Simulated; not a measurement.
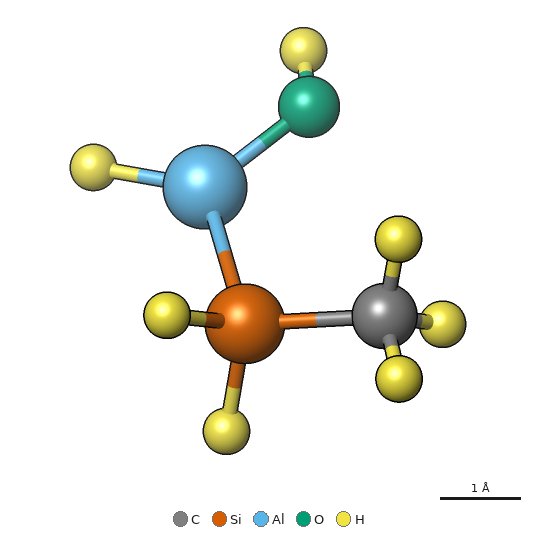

The structure as it stands in the input.

The calculation was set up as follows.

```yaml
crystal:
  periodic: [false, false, false]
  atoms:
    - {symbol: C, position_ang: [-0.165478, 1.641829, -0.750714]}
    - {symbol: Si, position_ang: [0.441766, -0.121275, -0.999182]}
    - {symbol: Al, position_ang: [0.098344, -1.559020, 0.953622]}
    - {symbol: O, position_ang: [-0.719492, -0.828905, 2.255838]}
    - {symbol: H, position_ang: [0.360117, 2.115959, 0.080686]}
    - {symbol: H, position_ang: [-1.232079, 1.651432, -0.517332]}
    - {symbol: H, position_ang: [-0.002787, 2.241877, -1.648621]}
    - {symbol: H, position_ang: [-0.249325, -0.727320, -2.178920]}
    - {symbol: H, position_ang: [1.894262, -0.107267, -1.354002]}
    - {symbol: H, position_ang: [0.556618, -3.076442, 1.107864]}
    - {symbol: H, position_ang: [-0.916645, -1.287767, 3.071362]}
basis:
  gaussian: {orbitals: def2-SVP}
hamiltonian: {xc: {name: PBE}, dispersion: d4}
md: {timestep: 1 fs, n_steps: 50, ensemble: nve, temperature: 1500, initial_velocities: maxwell_boltzmann, seed: 96}
```

It was started with:

```sh
dft run in.yaml --threads 2 --pin off --events-out ev --progress --plain --max-ram 4352MiB
```

Output (its end):

```
mean field -17654.38862049 eV, -648.7868152288 hartree, gradient 2.0e-5 eV, S^2 0.000000; 1 other end points of the search recorded, 0 dependent functions left out
the calculation of the forces begins
reference -17654.38866290 eV, -648.7868167870 hartree; 24, 24 occupied and 75, 75 virtual orbitals, 1096 factors
md step    50: t =    50.00 fs  T =   851.7 K  F+E_penalty+E_count = -17654.58334264 eV  E_kin = 0.990856 eV  conserved = -17653.59248617 eV  (29 SCF iters, 5 dispersion substeps)
Total energy: -17654.58338504 eV, -648.7939726940 hartree
Atom 0 at    -0.341856     1.578088    -0.962890 Å, force    -0.218545     0.889053    -2.868068 eV/Å
Atom 1 at     0.606404    -0.039987    -0.962293 Å, force    -1.477289    -0.419023     2.221622 eV/Å
Atom 2 at    -0.203893    -1.551857     0.873039 Å, force     0.269174     0.929759     1.018090 eV/Å
Atom 3 at    -0.345768    -0.944920     2.517075 Å, force    -0.038613     0.252162    -3.260284 eV/Å
Atom 4 at    -0.930365     2.023144    -0.135217 Å, force     0.303435    -0.406066     0.122736 eV/Å
Atom 5 at    -1.049322     1.338962    -1.831203 Å, force     0.028397     0.512958     0.820430 eV/Å
Atom 6 at     0.318882     2.380913    -1.460035 Å, force    -0.622027    -0.618211     0.793170 eV/Å
Atom 7 at     0.477338    -0.898055    -2.153549 Å, force     0.295727     0.094949    -0.713337 eV/Å
Atom 8 at     1.888142     0.292784    -0.392853 Å, force     1.551197    -0.041752    -0.071597 eV/Å
Atom 9 at    -0.355035    -3.086514     0.613951 Å, force    -0.179401    -0.648842     0.030812 eV/Å
Atom 10 at    -0.266615    -1.096428     3.431016 Å, force     0.087946    -0.544989     1.906427 eV/Å
Dipole moment:    -0.040846     0.130775     0.041478 e Å
```

The run converged.

The calculation behind this (11 atoms in its input) took 58 s on 2 threads of Intel Xeon Platinum 8488C. The host was shared with other jobs. The program was a development build.
